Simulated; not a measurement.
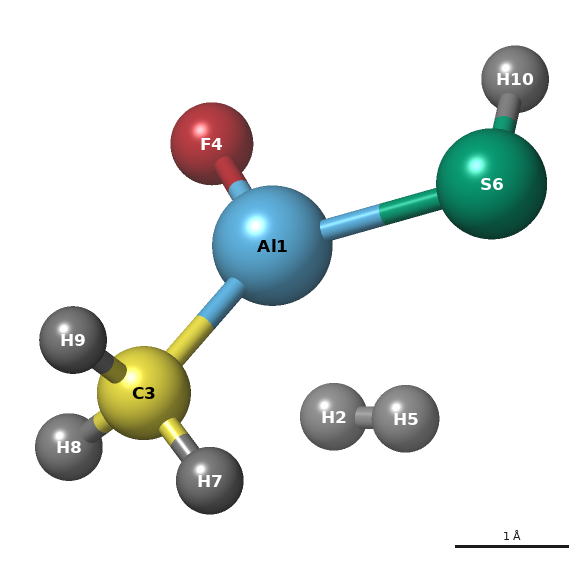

Computed geometry: PBE0-D4/def2-TZVP optimisation.

Estimate the angles C3–Al1–F4, C3–Al1–S6, F4–Al1–S6, Al1–C3–H7, Al1–C3–H8, Al1–C3–H9, Al1–S6–H10.

```
     angle  degrees
 C3–Al1–F4    121.2
 C3–Al1–S6    122.1
 F4–Al1–S6    116.3
 Al1–C3–H7    111.5
 Al1–C3–H8    111.5
 Al1–C3–H9    110.7
Al1–S6–H10     92.6
```

The PBE0-D4/def2-TZVP run behind this (10 atoms in its input) needed 57 s (wall time) on 4 threads (processor not recorded). The program was a development build.
